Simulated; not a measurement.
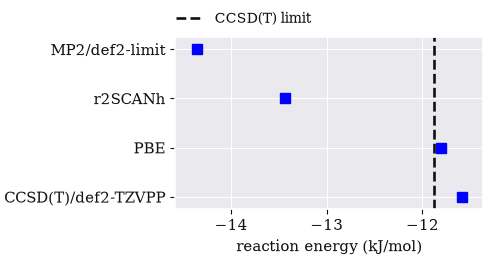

Electronic reaction energy of CH₄Cl₂GaN (C[NH][Ga]([Cl])[Cl]) + CH₅NSi (C1N[SiH2]1) → C₂H₇NSi (CN1C[SiH2]1) + GaNH₂Cl₂ ([NH2][Ga]([Cl])[Cl]) (SMILES in brackets) at several levels (functionals in def2-TZVPP unless a basis is named), isolated molecules at PBE0-D4 triple-zeta geometries, minima by their frequencies, no zero-point or thermal terms. The line is frozen-core CCSD(T) at the basis limit (MP2 extrapolated from triple and quadruple zeta, plus CCSD(T) less MP2 in a smaller set). The distance of CCSD(T)/def2-TZVPP to the limit includes basis error.

Q: What range do the values span, the line included?

A: From −14.4 kJ/mol (MP2/def2-limit) to −11.6 kJ/mol (CCSD(T)/def2-TZVPP).

Q: What do zero-point energy and temperature add?

A: Zero-point change −3.3 kJ/mol; at 298.15 K and 1 bar the CCSD(T) limit plus thermal terms gives an enthalpy of reaction of −14.3 and a free energy of −16.2 kJ/mol (harmonic PBE0-D4 modes, ideal gas).

Known limits of this run: no scalar relativity up to krypton; outer-core shells are correlated without core-valence functions, which makes the correlated values less sure; one conformer of each flexible molecule.
